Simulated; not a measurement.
# CH₃OSSi (charge +1): what the fields show

```xyz
7

Si   -1.0392    0.1755    0.0506
C     0.3502    1.1656    0.1661
O     1.3330    0.2118   -0.4276
S     0.3521   -1.2162   -0.8062
H    -2.5026    0.1739    0.1552
H     0.7868    2.1158    0.4296
H     2.0319   -0.0367    0.2131
```

Geometry: PBE0-D4/def2-TZVP.

Level of theory: RKS PBE0-D4/def2-TZVPP.

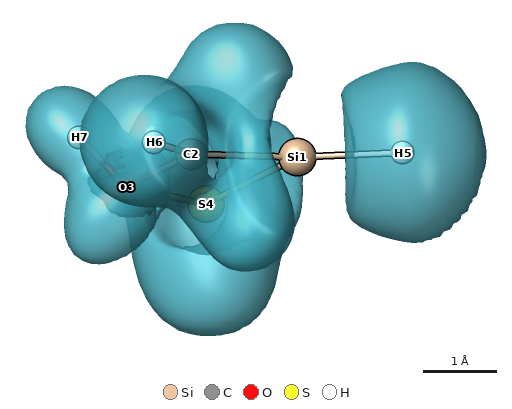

Figure 1. Isosurface of the ELF at 0.75 (cyan), seen from one side. Only the valence region is drawn (cores and ρ < 0.01 e/Å³ removed).

Describe the localisation domains.

At this value the surface marks out one region around a hydrogen nucleus, one region on S in which the atom's valence shell and bonds are merged, one joined region spread over several atoms (C, H, Si), in which their bonds and any lone pairs are merged and one joined region spread over several atoms (H, O), in which their bonds and any lone pairs are merged. Profiles from the grid: C–O (1.49 Å): the ELF peaks at about 0.90 between the atoms; a shared but strongly polarised pair. C–Si (1.71 Å): the ELF peaks at about 0.90 between the atoms (localised, covalent bonding).

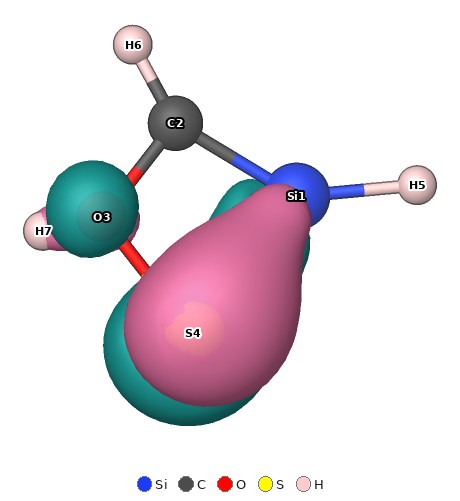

Figure 2. The HOMO−1 at ±0.15 Å⁻³ᐟ² (teal and pink are the two phases), seen across its widest extent.

Describe this orbital and give its energy.

It lies mainly on S4 (about 70 %), Si1 (about 15 %) and O3 (about 10 %); largely a lone pair of S4. Its energy is −13.85 eV.

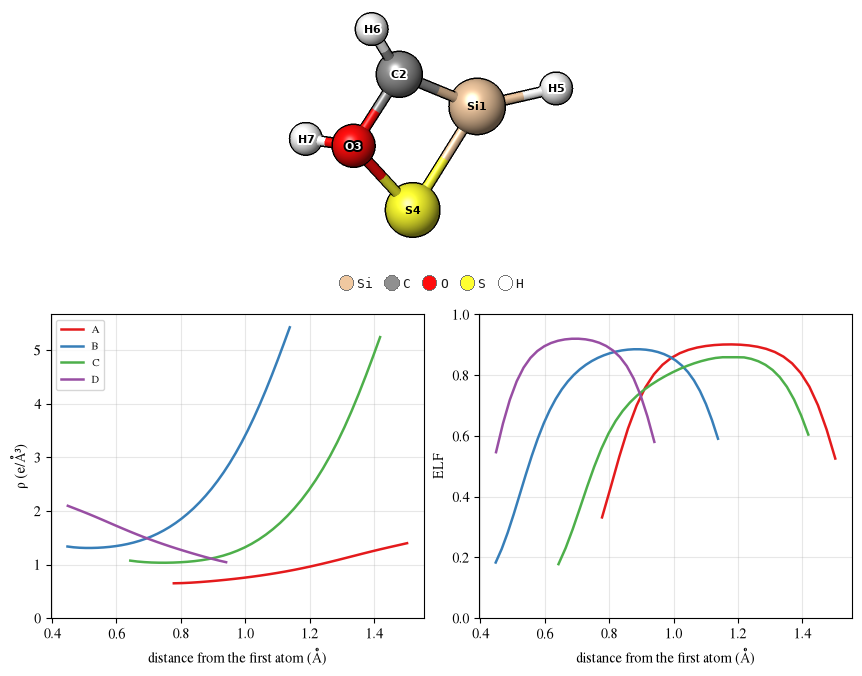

Figure 3. Total electron density and electron localisation function along straight lines between neighbouring atoms. The curves leave out the atomic cores. The structure is drawn too.

Which curve belongs to which contact (C–O, C–Si, Si–S and S–O)? The first atom named is at distance zero.

Curve A: Si–S (2.15 Å): ρ is about 0.82 e/Å³ halfway; the ELF peaks at about 0.90 between the atoms: localised, covalent bonding. Curve B: C–O (1.49 Å): ρ at the midpoint is about 1.6 e/Å³, with its minimum of 1.3 e/Å³ about 0.5 Å from C; the ELF peaks at about 0.90 between the atoms, as expected for a polar covalent bond. Curve C: S–O (1.77 Å): ρ is about 1.1 e/Å³ halfway; the ELF peaks at about 0.85 between the atoms, as expected for a polar covalent bond. Curve D: C–Si (1.71 Å): ρ is about 1.2 e/Å³ halfway; the ELF peaks at about 0.90 between the atoms, as expected for a covalent bond.

Run time: the PBE0-D4/def2-TZVPP run behind this (7 atoms in its input) took 2.1 s (wall time) on 2 threads of AMD EPYC 7R13. The command was `dft run in.yaml --threads 2 --pin off --events-out ev --progress --plain --max-ram 4352MiB`. The host was shared, and the program was a development build.
